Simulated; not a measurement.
# Run report: EuZn, single-point calculation

- system: EuZn (Pm-3m, 2 atoms in the cell)
- method: DFT, PBE, plane waves, PAW, Ueff = 7 eV on Eu f

The structure was built on a prototype by a generator; it need not be a known phase.

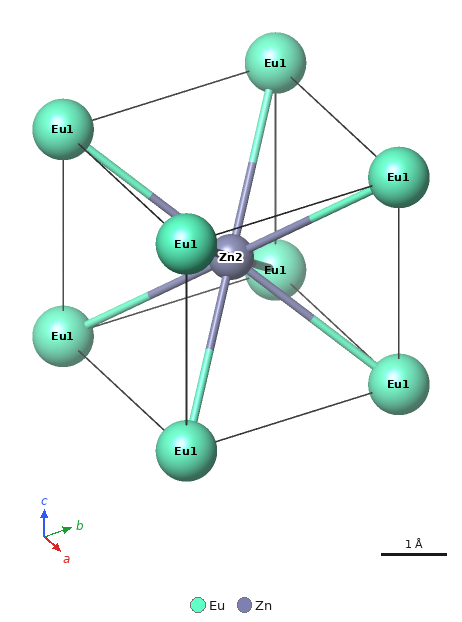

Figure 1. The structure as given in the input (ball-and-stick view of the cell of the calculation, seen at an oblique angle; atoms are numbered from 1 in the order of the input). Near neighbours in the crystal (not all of them lie inside the picture): Eu has 8 Zn at 3.30 Å; Zn has 8 Eu at 3.30 Å.

Outcome

```tsv
quantity	value
outcome	refused by the program
space group (tolerance 0.01 Å)	Pm-3m (221)
hardware	4 threads of Arm Neoverse V1, 24 GiB of memory available, shared host
```

Settings chosen away from the usual ones: basis.ecutrho_ratio = 12, scf.n_extra_bands = 2, basis.ecutwfc = "44.1 Ry". The program refused the input: “inconsistent input (scf.n_extra_bands): n_bands = 17 cannot host the net starting moment |Σ_I m_I| = 7.0000 μB: with N_el = 29 the majority spin channel must hold (N_el + |M|)/2 = 18.0000 electrons at no more than one per band — at least 18 bands (17 bands cap the reachable moment at 2·n_bands − N_el = 5.0000 μB) …”

Input
```yaml
crystal:
  lattice:
    - [3.8079979286, 0.0, 0.0]
    - [0.0, 3.8079979286, 0.0]
    - [0.0, 0.0, 3.8079979286]
  atoms:
    - { symbol: Eu, position: [0.0, 0.0, 0.0], spin: 7.0 }
    - { symbol: Zn, position: [0.5, 0.5, 0.5] }
basis:
  ecutwfc: "44.1 Ry"
  ecutrho_ratio: 12
kpoints:
  mp_grid: { grid: [8, 8, 8] }
hamiltonian:
  xc: pbe
  hubbard: { sites: [{ species: Eu, l: f, u_eff: 7.0 }] }
scf:
  occupations: { method: gaussian, width: 0.05 }
  n_extra_bands: 2
output:
  forces: true
  stress: true
magnetization:
  spin_polarized: true
```

Launch command:
```bash
dft run input.yaml --threads 4 --pin off --max-ram 9216MiB --backend cpu --events-out ev --progress --plain --runs-dir out
```

Log
```
Error: inconsistent input (scf.n_extra_bands): n_bands = 17 cannot host the net starting moment |Σ_I m_I| = 7.0000 μB: with N_el = 29 the majority spin channel must hold (N_el + |M|)/2 = 18.0000 electrons at no more than one per band — at least 18 bands (17 bands cap the reachable moment at 2·n_bands − N_el = 5.0000 μB); raise scf.n_extra_bands until at least 18 bands are solved (omitted, it auto-derives to 22) or lower the seeds (crystal.atoms[].spin / magnetization.per_species / magnetization.initial_magnetization)
```

Run time: the run behind this (2 atoms in its input) lasted 0.12 s of wall time on 4 threads of Arm Neoverse V1. The machine was shared, so the time is rough. The program was a development build.
